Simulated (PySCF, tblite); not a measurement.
**C₈H₉B: geometry, infrared bands and NMR shifts**

Aim: predict the infrared bands and NMR shifts of C₈H₉B (`BCC1c2ccccc21`).

Computed with tblite 0.8.0 and PySCF 2.14.0, with density-fitted response routines of our own, on a single molecule in the gas phase. Atoms are numbered from 0 throughout.

## (1) The starting structure

18 atoms, charge 0, multiplicity 1; geometry from: force field or distance geometry start.

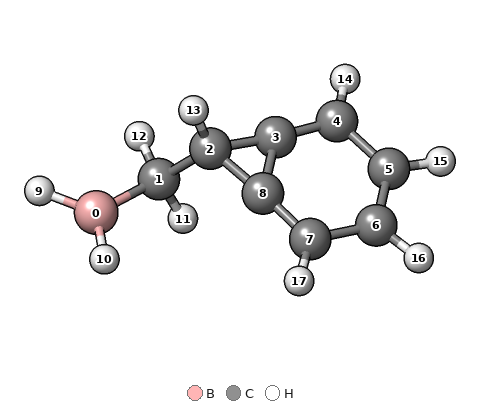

The starting geometry (boron pink, carbon grey, hydrogen white), atoms numbered; sticks join atoms by distance.

## (2) Relaxing the molecule with GFN2-xTB

The job: settings as JSON, then the geometry in Å.

```
{"job": {"kind": "relax", "xc": "GFN2-xTB", "basis": "xTB"}, "charge": 0, "multiplicity": 1}
B     -3.100600    -0.262400    -0.168800
C     -1.863200     0.707500     0.021700
C     -0.825200     0.047400     0.967400
C      0.444800     0.627400     0.870900
C      1.645000     1.254500     0.857300
C      2.624500     0.447900     0.176400
C      2.344400    -0.871800    -0.387400
C      1.056600    -1.497300    -0.318400
C      0.165800    -0.702500     0.319700
H     -4.190000     0.085900     0.177800
H     -2.967900    -1.323900    -0.665700
H     -1.433900     0.935100    -0.967600
H     -2.216700     1.651700     0.500800
H     -1.117100    -0.289800     1.978800
H      1.830000     2.243000     1.273700
H      3.631200     0.841000     0.097200
H      3.149100    -1.406300    -0.868100
H      0.814500    -2.481100    -0.730700
```

Run with:

```sh
$ OMP_NUM_THREADS=1 python probes_run.py task.json out
```

One launch serves the whole session: the jobs run in the order shown.

Output:

```text
step      E/eV     max force
  0    -620.49852    4.744
  1    -620.88032    3.102
  2    -621.03659    1.598
  3    -621.12229    0.711
  4    -621.18040    0.615
  5    -621.23386    0.442
  6    -621.26221    0.334
  7    -621.28171    0.284
  8    -621.29200    0.224
  9    -621.29930    0.278
 10    -621.30385    0.201
 11    -621.30664    0.137
 12    -621.30858    0.161
 13    -621.31034    0.131
 14    -621.31167    0.073
 15    -621.31248    0.055
 16    -621.31312    0.086
 17    -621.31384    0.082
 18    -621.31452    0.073
 19    -621.31506    0.064
 20    -621.31554    0.066
 21    -621.31610    0.083
 22    -621.31683    0.066
 23    -621.31776    0.075
 24    -621.31888    0.082
 25    -621.32023    0.119
 26    -621.32186    0.137
 27    -621.32359    0.106
 28    -621.32503    0.089
 29    -621.32601    0.062
 30    -621.32672    0.068
 31    -621.32728    0.053
 32    -621.32775    0.049
 33    -621.32823    0.064
 34    -621.32873    0.072
 35    -621.32923    0.063
 36    -621.32971    0.052
 37    -621.33027    0.060
 38    -621.33108    0.083
 39    -621.33230    0.100
 40    -621.33355    0.077
 41    -621.33444    0.059
 42    -621.33528    0.050
 43    -621.33585    0.065
 44    -621.33636    0.086
 45    -621.33704    0.080
 46    -621.33797    0.076
 47    -621.33858    0.061
 48    -621.33919    0.076
 49    -621.34003    0.090
 50    -621.34144    0.098
 51    -621.34382    0.179
 52    -621.34238    0.280
 53    -621.34809    0.149
 54    -621.35032    0.108
 55    -621.35394    0.171
 56    -621.35541    0.081
 57    -621.35742    0.097
 58    -621.35944    0.092
 59    -621.36065    0.102
 60    -621.36248    0.091
 61    -621.36414    0.085
 62    -621.36509    0.069
 63    -621.36539    0.118
 64    -621.36611    0.063
 65    -621.36671    0.047
 66    -621.36731    0.047
 67    -621.36763    0.046
 68    -621.36789    0.041
 69    -621.36809    0.038
 70    -621.36824    0.020
 71    -621.36830    0.020
 72    -621.36840    0.021
 73    -621.36848    0.021
 74    -621.36856    0.018
 75    -621.36862    0.020
 76    -621.36870    0.021
 77    -621.36880    0.022
 78    -621.36893    0.024
 79    -621.36902    0.020
 80    -621.36909    0.017
 81    -621.36916    0.020
 82    -621.36926    0.021
 83    -621.36936    0.020
 84    -621.36943    0.017
 85    -621.36948    0.016
 86    -621.36952    0.015
 87    -621.36957    0.015
 88    -621.36962    0.017
 89    -621.36968    0.020
 90    -621.36974    0.024
 91    -621.36982    0.021
 92    -621.36996    0.025
 93    -621.37014    0.027
 94    -621.37032    0.028
 95    -621.37049    0.025
 96    -621.37057    0.044
 97    -621.37067    0.020
 98    -621.37073    0.015
 99    -621.37082    0.018
100    -621.37087    0.019
101    -621.37103    0.023
102    -621.37117    0.025
103    -621.37126    0.025
104    -621.37135    0.035
105    -621.37141    0.022
106    -621.37150    0.023
107    -621.37155    0.025
108    -621.37170    0.029
109    -621.37188    0.044
110    -621.37219    0.053
111    -621.37257    0.052
112    -621.37289    0.037
113    -621.37278    0.141
114    -621.37331    0.030
115    -621.37342    0.028
116    -621.37359    0.026
117    -621.37371    0.025
118    -621.37387    0.024
119    -621.37400    0.020
120    -621.37409    0.021
121    -621.37414    0.017
122    -621.37419    0.015
123    -621.37425    0.013
124    -621.37429    0.012
125    -621.37433    0.014
126    -621.37437    0.013
127    -621.37441    0.011
128    -621.37444    0.009
```

Step by step: (not every step is listed)

```
step  energy from step 0 (eV)  largest force (eV/Å)
   0                   0.0000                4.7439
   1                  -0.3818                3.1020
   2                  -0.5381                1.5985
   3                  -0.6238                0.7107
   4                  -0.6819                0.6151
   5                  -0.7353                0.4417
   6                  -0.7637                0.3343
   7                  -0.7832                0.2840
   8                  -0.7935                0.2240
  19                  -0.8165                0.0637
  30                  -0.8282                0.0678
  41                  -0.8359                0.0593
  52                  -0.8439                0.2797
  63                  -0.8669                0.1178
  74                  -0.8700                0.0177
  85                  -0.8710                0.0157
  96                  -0.8721                0.0445
 107                  -0.8730                0.0247
 118                  -0.8754                0.0245
 123                  -0.8757                0.0128
 124                  -0.8758                0.0121
 125                  -0.8758                0.0136
 126                  -0.8759                0.0127
 127                  -0.8759                0.0108
 128                  -0.8759                0.0088
```

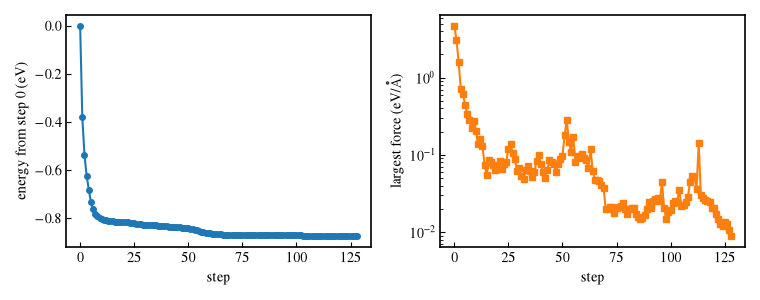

Energy and force, step by step.

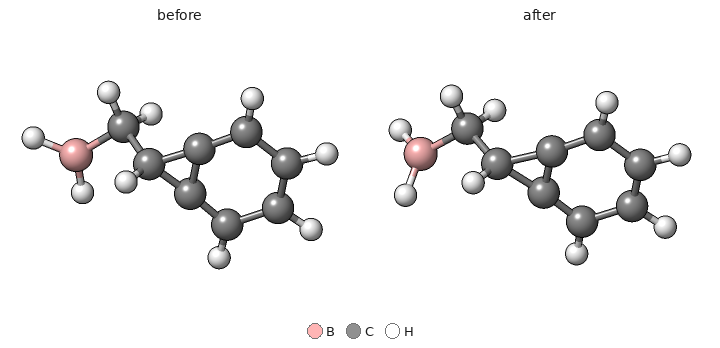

Before and after, at one scale.

Close pairs (by a distance rule), those that changed most:

```
 bond  before (Å)  after (Å)  change (Å)
C2–C3       1.400      1.492      +0.092
C2–C8       1.401      1.489      +0.088
C3–C8       1.466      1.383      -0.084
C5–C6       1.462      1.383      -0.079
C1–C2       1.552      1.518      -0.034
C4–C5       1.440      1.409      -0.031
B0–H9       1.195      1.169      -0.026
C6–C7       1.433      1.409      -0.024
```

The next job starts from the end point, and lists it.

## (3) Infrared spectrum with GFN2-xTB

The job: settings as JSON, then the geometry in Å.

```
{"job": {"kind": "ir", "xc": "GFN2-xTB", "basis": "xTB"}, "charge": 0, "multiplicity": 1}
B     -3.241925    -0.254663    -0.142790
C     -1.992193     0.654035     0.129627
C     -0.879069     0.039912     0.958471
C      0.514480     0.562712     0.859862
C      1.725056     1.174406     0.818569
C      2.705553     0.414911     0.149702
C      2.439232    -0.818923    -0.415055
C      1.164546    -1.418137    -0.370544
C      0.248025    -0.669493     0.292253
H     -4.052496     0.113123    -0.900935
H     -3.384139    -1.270741     0.416071
H     -1.569486     1.032649    -0.806411
H     -2.354765     1.548375     0.653142
H     -1.207896    -0.337658     1.924505
H      1.954476     2.141172     1.242640
H      3.705629     0.816729     0.072040
H      3.239326    -1.344350    -0.916530
H      0.976887    -2.377741    -0.829591
```

Output:

```text
mode    cm-1     km/mol
  1      52.3      0.17
  2     110.2      0.22
  3     124.0      1.22
  4     167.1      3.97
  5     305.4      0.36
  6     312.9      0.14
  7     387.5      4.14
  8     435.3      2.77
  9     510.3      0.95
 10     560.5      1.36
 11     604.6      1.18
 12     648.5      0.25
 13     685.7      0.85
 14     753.9     11.30
 15     779.4     17.87
 16     860.3    189.19
 17     881.2      4.63
 18     886.7      0.09
 19     917.7      0.05
 20     927.2     15.41
 21     963.2      2.90
 22     965.5     22.93
 23    1030.8      0.78
 24    1035.5      1.57
 25    1083.6      1.40
 26    1118.9     16.55
 27    1127.0      0.90
 28    1132.2      0.92
 29    1189.1      8.31
 30    1192.3     60.07
 31    1244.2     15.17
 32    1251.3      1.87
 33    1316.9     26.33
 34    1351.0      0.00
 35    1431.9     14.93
 36    1433.9      4.53
 37    1445.2      3.68
 38    1647.3      1.24
 39    1762.8      6.99
 40    2644.5    116.01
 41    2680.7    130.56
 42    2905.2     30.79
 43    2955.7     16.60
 44    2969.5     78.34
 45    3059.4     60.20
 46    3062.2      5.95
 47    3073.2     66.05
 48    3085.2     71.07
```

The strongest bands and the atoms that carry them (share of the mass-weighted mode):

```
cm⁻¹  km/mol                                atoms
 860   189.2  H10 26 %, B0 23 %, H9 22 %, C1 11 %
1192    60.1           H9 39 %, H10 31 %, B0 17 %
2644   116.0                    H9 59 %, H10 37 %
2681   130.6           H10 55 %, H9 33 %, B0 11 %
2970    78.3                             H13 85 %
3059    60.2                   H14 63 %, H17 17 %
3073    66.0                   H15 39 %, H16 39 %
3085    71.1                   H15 44 %, H16 42 %
```

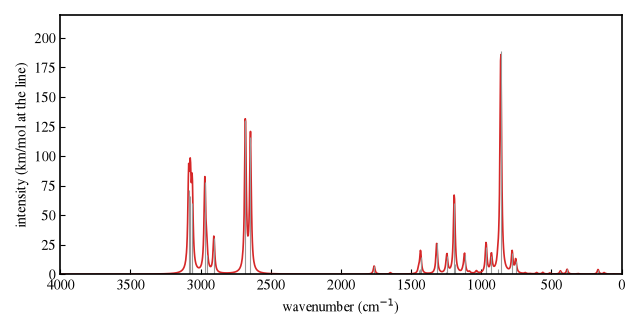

The infrared spectrum from these modes, unscaled. Lines are broadened to a width of 14 cm⁻¹ (Lorentzian).

## (4) Shielding tensors: PBE0/pcSseg-1

Same as in step 3 but for these lines:

```diff
@@ -1,2 +1,2 @@
-{"job": {"kind": "ir", "xc": "GFN2-xTB", "basis": "xTB"}, "charge": 0, "multiplicity": 1}
+{"job": {"kind": "nmr", "xc": "PBE0", "basis": "pcSseg-1"}, "charge": 0, "multiplicity": 1}
 B     -3.241925    -0.254663    -0.142790
```

Level: GIAO PBE0/pcSseg-1 NMR shielding, non-relativistic, gas phase.

Output:

```text
coarse grid: 15360 points
cycle   1  E = -334.4455217864  dE =  1.593e+00  |g| = 3.830e-01  |ddm| = 4.191e+00
cycle   2  E = -334.4497365001  dE = -4.215e-03  |g| = 3.844e-01  |ddm| = 9.544e-01
cycle   3  E = -334.4881472740  dE = -3.841e-02  |g| = 3.684e-02  |ddm| = 4.755e-01
cycle   4  E = -334.4882816151  dE = -1.343e-04  |g| = 2.813e-02  |ddm| = 6.848e-02
cycle   5  E = -334.4884688269  dE = -1.872e-04  |g| = 8.417e-03  |ddm| = 3.585e-02
cycle   6  E = -334.4884875087  dE = -1.868e-05  |g| = 2.145e-03  |ddm| = 1.095e-02
cycle   7  E = -334.4884886827  dE = -1.174e-06  |g| = 5.027e-04  |ddm| = 2.776e-03
final grid: 149224 points
cycle   8  E = -334.5404001652  dE = -4.039e-05  |g| = 7.381e-03  |ddm| = 4.812e-02
cycle   9  E = -334.5403994837  dE =  6.815e-07  |g| = 7.738e-03  |ddm| = 1.732e-02
cycle  10  E = -334.5404152270  dE = -1.574e-05  |g| = 1.008e-03  |ddm| = 8.813e-03
cycle  11  E = -334.5404154703  dE = -2.433e-07  |g| = 3.645e-04  |ddm| = 1.358e-03
cycle  12  E = -334.5404155053  dE = -3.501e-08  |g| = 7.833e-05  |ddm| = 4.245e-04
cycle  13  E = -334.5404155067  dE = -1.400e-09  |g| = 3.205e-05  |ddm| = 1.008e-04
cycle  14  E = -334.5404155070  dE = -2.369e-10  |g| = 8.828e-06  |ddm| = 4.555e-05
converged SCF energy = -334.5404155070

GIAO shielding tensors (ppm)
atom      isotropic    diamagn.    paramagn.     s11        s22        s33       span
  0 B        7.803     190.317    -182.514    -72.554    -32.779    128.742    201.296
  1 C      139.623     249.057    -109.434    107.061    144.043    167.765     60.704
  2 C      149.610     250.693    -101.082    114.899    140.536    193.396     78.496
  3 C       45.267     267.828    -222.561    -99.897     10.641    225.057    324.954
  4 C       68.665     253.599    -184.934     -9.079     34.786    180.288    189.368
  5 C       53.073     253.538    -200.465    -48.314     31.939    175.595    223.909
  6 C       53.286     253.870    -200.584    -47.709     31.986    175.580    223.290
  7 C       69.046     252.760    -183.714     -8.511     35.357    180.291    188.802
  8 C       44.805     263.559    -218.754   -100.646     12.149    222.912    323.558
  9 H       23.515      28.383      -4.869     15.791     26.841     27.912     12.121
 10 H       23.192      28.955      -5.763     13.791     27.379     28.405     14.615
 11 H       29.882      30.718      -0.836     25.833     29.267     34.547      8.714
 12 H       29.206      28.945       0.262     24.316     28.247     35.056     10.740
 13 H       27.308      31.330      -4.022     23.520     24.119     34.284     10.764
 14 H       24.168      31.367      -7.200     20.286     25.646     26.571      6.285
 15 H       24.323      29.389      -5.066     20.951     25.069     26.949      5.998
 16 H       24.350      29.731      -5.381     20.925     25.134     26.991      6.067
 17 H       24.247      31.858      -7.611     20.222     25.829     26.690      6.468
```

Run time: 71 s. Hardware: 1 thread of Arm Neoverse N1, shared host; peak memory 0.87 GiB.

The references, computed at this level on geometries of the same kind, shield at (ppm): 1H TMS 31.72, 13C TMS 186.9, 11B BF3·OEt2 100.1. Their shielding less the atom's gives the shift. The references are single molecules in the gas phase. Atoms listed in one row are averaged.

```
   atoms  σ (ppm)  δ (ppm)  δ scaled to CDCl3
  C3, C8     45.0    141.9              136.6
  C5, C6     53.2    133.7              128.6
  C4, C7     68.9    118.1              113.3
      C1    139.6     47.3               44.3
      C2    149.6     37.3               34.5
 H9, H10    23.35     8.36                  –
H14, H17    24.21     7.51               7.19
H15, H16    24.34     7.38               7.06
     H13    27.31     4.41               4.26
H11, H12    29.54     2.17               2.15
      B0      7.8     92.3                  –
```

The scaled column applies a straight-line fit of computed shieldings to shifts measured in CDCl3 (root-mean-square error 0.16 ppm for H, 1.9 ppm for C).

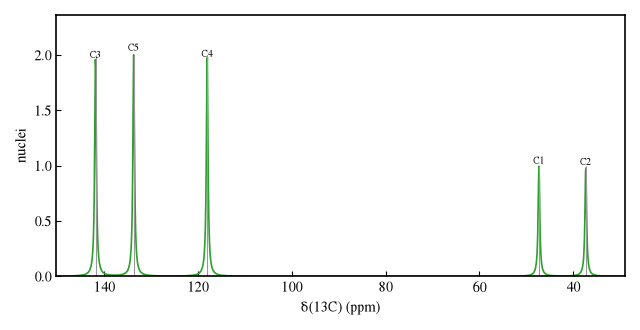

13C lines at the computed shifts, without couplings. Lines are broadened to a width of 0.42 ppm (Lorentzian).

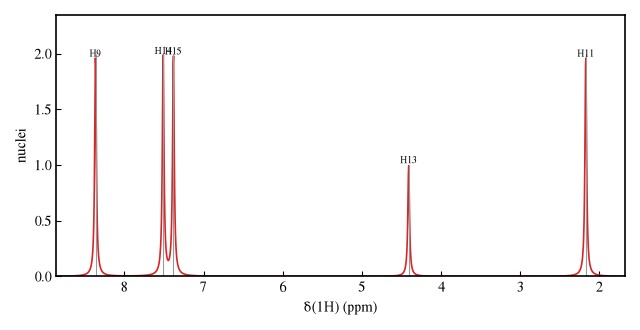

1H lines at the computed shifts, without couplings. Lines are broadened to a width of 0.02 ppm (Lorentzian).

The run also stored atomic charges by several schemes (e):

```
 atoms  Mulliken    IAO  Hirshfeld  ESP fit
    B0      0.21   0.08       0.17     0.46
    C1     -0.36  -0.41      -0.14    -0.23
    C2     -0.18  -0.09      -0.01    -0.07
C3, C8     -0.02  -0.03      -0.02     0.00
C4, C7     -0.09  -0.16      -0.05    -0.16
C5, C6     -0.12  -0.15      -0.05    -0.15
```

Hirshfeld charges:

B0 0.17; C1 -0.14; C2 -0.01; C3 -0.03; C4 -0.05; C5 -0.05; C6 -0.05; C7 -0.05; C8 -0.02; H9 -0.06; H10 -0.06; H11 0.05; H12 0.06; H13 0.04; H14 0.05; H15 0.05; H16 0.05; H17 0.05

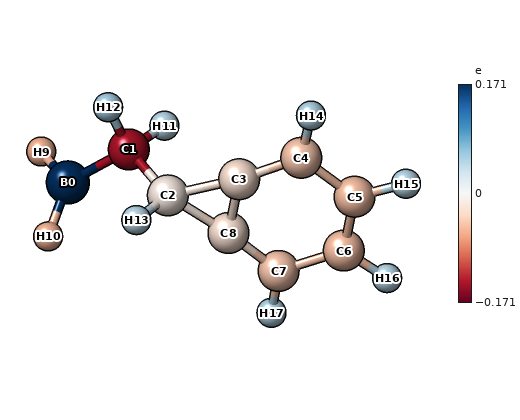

Hirshfeld charges, as colours on the atoms.

Mayer bond orders: B0–C1 1.00, C1–C2 1.00, C2–C3 0.94, C3–C4 1.49, C4–C5 1.37, C5–C6 1.52, C6–C7 1.37, C7–C8 1.50, C8–C2 0.94, C8–C3 1.15.

Ring of atoms C2, C3, C8: NICS(0) -21.0, NICS(1) -7.0, NICS(1)zz -13.5 ppm (means of both faces).

In rings of three or four atoms NICS is ruled by the nearby σ bonds, so it says little on aromaticity.

Ring of atoms C3, C4, C5, C6, C7, C8: NICS(0) -8.3, NICS(1) -11.5, NICS(1)zz -27.6 ppm (means of both faces).

The fields below are evaluated on a grid from the run's orbitals.

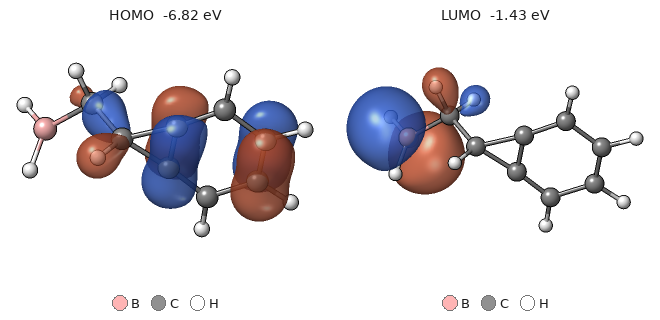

PBE0/pcSseg-1 orbitals near the gap, drawn at the value that encloses 70 % of each; the two colours are the two signs.

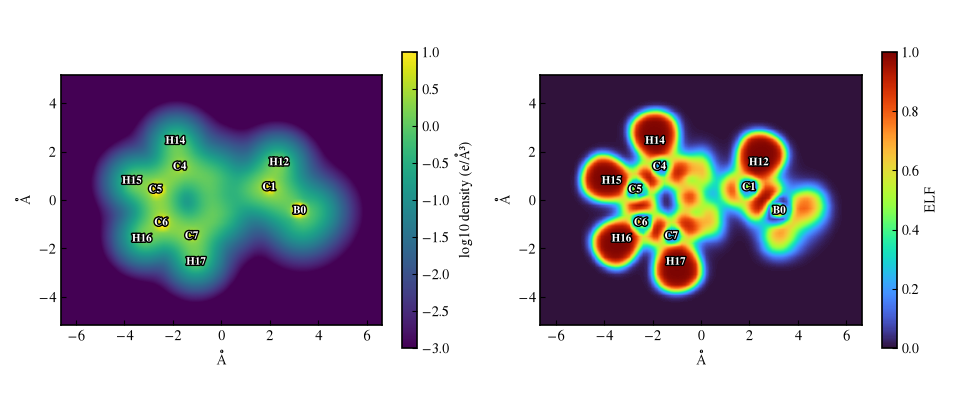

Density (left) and ELF (right) in a plane through or near 11 of the atoms.

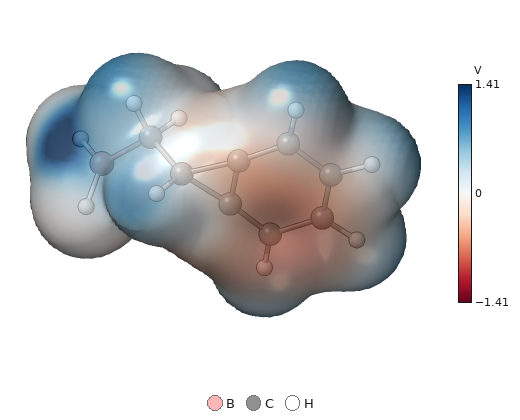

Electrostatic potential on the surface of density 0.002 e/bohr³; red is low, blue high. It runs from -0.72 V near C6 to 1.41 V near B0.

## (5) Outcome

| quantity | value |
| --- | --- |
| strongest single infrared mode (GFN2-xTB) | 860 cm⁻¹, 189 km/mol |
| zero-point energy (GFN2-xTB) | 87.3 kcal/mol |
| 13C shifts against TMS (PBE0/pcSseg-1, means over atoms taken as alike) | 141.9, 133.7, 118.1, 47.3, 37.3 ppm |
| 1H shifts against TMS (PBE0/pcSseg-1, means over atoms taken as alike) | 8.36, 7.51, 7.38, 4.41, 2.17 ppm |
| 11B shifts against BF3·OEt2 (PBE0/pcSseg-1) | 92.3 ppm |
| surface potential, least and greatest | -0.72 V and 1.41 V |

In words: The optimisation took 128 steps and gained 0.876 eV; among the close pairs (by a distance rule), C2–C3 changed most, from 1.400 to 1.492 Å. No mode is imaginary among the 48: a minimum at this level. The strongest single mode, at 860 cm⁻¹, moves mainly H10, B0 and H9. GFN2-xTB is a fitted tight-binding method: band positions and strengths are rough. Its intensities can rank the bands wrongly. At PBE0/pcSseg-1: Shielding is most anisotropic at C3, C8 (span 324 ppm, paramagnetic term -221 ppm). NICS(1)zz of -28 ppm above the planar ring from C3 marks a diatropic (aromatic) ring current. By nearest atom (PBE0/pcSseg-1), the HOMO sits on 4 C atoms about 19 % each and the LUMO on B0 52 %; H9, H10 about 15 % each.
